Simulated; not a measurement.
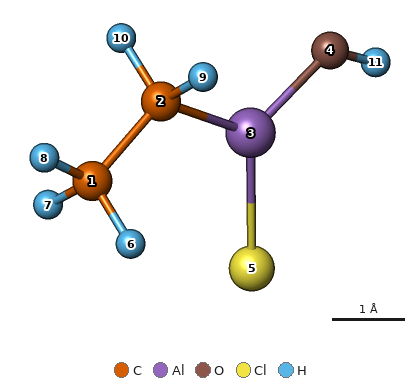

Figure 1. The input geometry (ball-and-stick view, seen at a tilt; atoms are numbered from 1 in the order of the input). Sticks mark near contacts. Bond lengths as drawn: Al–C 1.94 Å, Al–Cl 2.11 Å, Al–O 1.69 Å, C–C 1.53 Å, C–H 1.09 to 1.10 Å and H–O 0.96 Å.

## Run report: C$_{2}$H$_{6}$AlClO, single-point calculation

The run: single-point calculation of C$_{2}$H$_{6}$AlClO, multiplicity 2. Method and program: UKS B97/def2-mTZVPP.

The geometry comes from this level: PBE0-D4/def2-TZVP.

### Input file
```yaml
crystal:
  periodic: [false, false, false]
  atoms:
    - {symbol: C, position_ang: [-0.715811, -0.198289, -1.511895]}
    - {symbol: C, position_ang: [-0.078889, -0.757513, -0.240853]}
    - {symbol: Al, position_ang: [0.497307, 0.549627, 1.073168]}
    - {symbol: O, position_ang: [1.222561, 0.046449, 2.513844]}
    - {symbol: Cl, position_ang: [0.243281, 2.616258, 0.754337]}
    - {symbol: H, position_ang: [-0.030703, 0.459000, -2.052567]}
    - {symbol: H, position_ang: [-1.608167, 0.392322, -1.291461]}
    - {symbol: H, position_ang: [-1.013083, -0.996368, -2.198053]}
    - {symbol: H, position_ang: [0.794088, -1.375261, -0.485252]}
    - {symbol: H, position_ang: [-0.768184, -1.442889, 0.267697]}
    - {symbol: H, position_ang: [1.523102, 0.649763, 3.191637]}
basis:
  gaussian: {orbitals: def2-mTZVPP}
magnetization: {spin_polarized: true, initial_magnetization: 1}
hamiltonian: {xc: {name: B97}}
```

Run as:
```bash
dft run in.yaml --threads 4 --pin off --events-out ev --progress --plain --max-ram 10444MiB
```

### Output
```
Error: a molecule whose nuclei and cores have a total charge of 56 cannot have a net charge of 0 together with 1 unpaired electrons
```

### What the run reported

```csv
quantity,value
outcome,refused by the program
hardware,"4 threads of Arm Neoverse V2, 23 GiB of memory available, shared host"
```

### Diagnosis

The input was spoiled on purpose: the charge and multiplicity don't fit the number of electrons. The program refused the input: “a molecule whose nuclei and cores have a total charge of 56 cannot have a net charge of 0 together with 1 unpaired electrons”

Time and hardware: the run behind this (11 atoms in its input) lasted 0.05 s of wall time on 4 threads of Arm Neoverse V2. The machine was shared, and the program was a development build.
